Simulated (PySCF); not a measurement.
# C₆H₇FO₂Si: what the fields show

```yaml
atoms:
  - { symbol: O, position_ang: [4.3847, 0.8368, -0.9164] }
  - { symbol: C, position_ang: [3.6652, 0.0725, -0.3252] }
  - { symbol: O, position_ang: [4.1000, -0.7435, 0.6490] }
  - { symbol: C, position_ang: [2.2616, -0.0758, -0.5638] }
  - { symbol: C, position_ang: [1.0882, -0.1695, -0.8197] }
  - { symbol: C, position_ang: [-0.3150, -0.2553, -1.0927] }
  - { symbol: Si, position_ang: [-1.2665, 1.1320, -0.1910] }
  - { symbol: C, position_ang: [-2.1058, 0.6779, 1.4369] }
  - { symbol: C, position_ang: [-3.0653, 0.6970, 0.2394] }
  - { symbol: F, position_ang: [-3.5762, -0.5314, -0.1090] }
  - { symbol: H, position_ang: [5.0523, -0.6169, 0.7806] }
  - { symbol: H, position_ang: [-0.4729, -0.1730, -2.1702] }
  - { symbol: H, position_ang: [-0.6965, -1.2255, -0.7676] }
  - { symbol: H, position_ang: [-0.9265, 2.5092, -0.4906] }
  - { symbol: H, position_ang: [-2.3015, 1.4180, 2.1990] }
  - { symbol: H, position_ang: [-1.9519, -0.3018, 1.8690] }
  - { symbol: H, position_ang: [-3.8807, 1.4109, 0.2622] }
```

Geometry: GFN2-xTB.

Theory: PBE0/pcSseg-1, SCF density, gas phase, non-relativistic (PySCF).

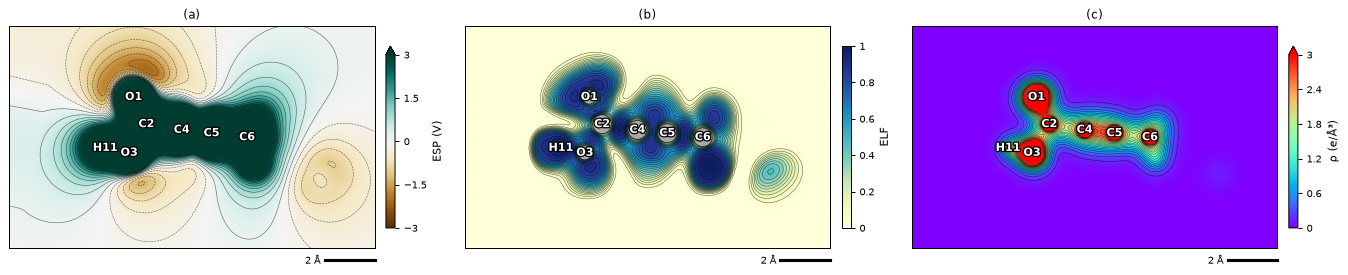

Figure 1. (a) electrostatic potential; (b) electron localisation function; (c) total electron density on the plane of atoms O1, C2 and O3. Grey discs cover the atomic cores in the ELF map.

Interpret the plot.

Answer. The plane passes through O, C and H nuclei.
C–C (1.20 Å): ρ is about 2.7 e/Å³ halfway; the ELF peaks at about 0.85 between the atoms (a multiple bond).
C–O (1.20 Å): ρ is about 3.3 e/Å³ halfway; the ELF peaks at about 0.85 between the atoms; a multiple bond.
O–H (0.97 Å): ρ is about 3.7 e/Å³ halfway; the ELF climbs to about 1 towards the hydrogen, as it does in any bond to H (a covalent bond by its length).
C–O (1.34 Å): ρ is about 2.4 e/Å³ halfway; the ELF peaks at about 0.90 between the atoms: a shared but strongly polarised pair.
The ELF also peaks beside O3 and O1, away from the bonds: lone-pair regions.
In this plane, outside the dense part of the molecule, the potential is most negative (−2.1 V) near O1.

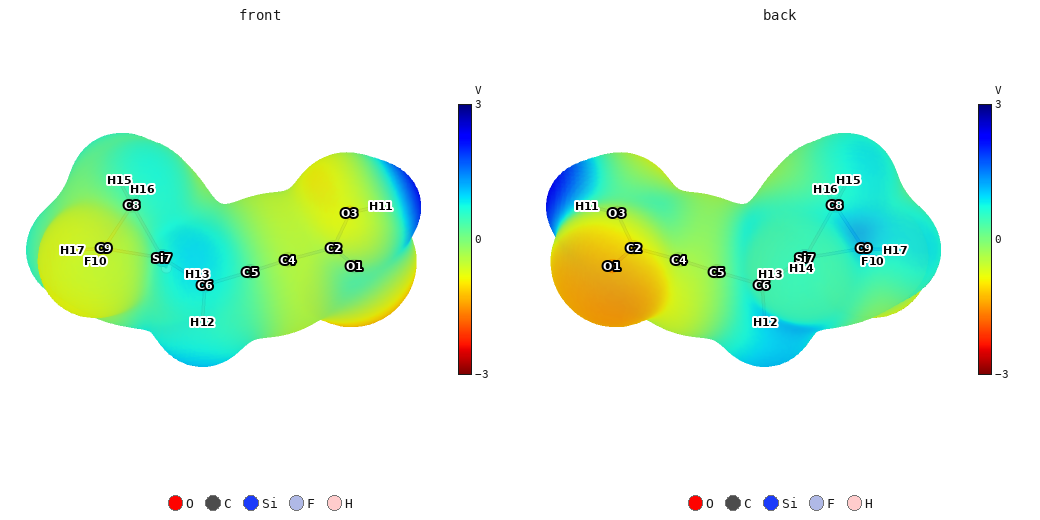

Figure 2. The molecular electrostatic potential painted on the density surface at 0.001 e/bohr³, seen from the front and from behind; the colour scale runs from red (negative) to blue (positive).

Describe the electrostatic potential map.

Answer. The most negative region (about −1.5 V, or −35 kcal/mol for a unit charge) lies over O1, the most positive (about +2.1 V, or +48 kcal/mol for a unit charge) over H11. O1 is a likely acceptor of a hydrogen bond.

What dipole moment does the calculation give?

Answer. Its dipole moment is 1.62 D.

The PBE0/pcSseg-1 NMR shielding run behind this (17 atoms in its input) took 90 s of wall time on one thread of Arm Neoverse N1, with a peak memory of 0.95 GiB. The host was shared with other jobs, which can slow a run.
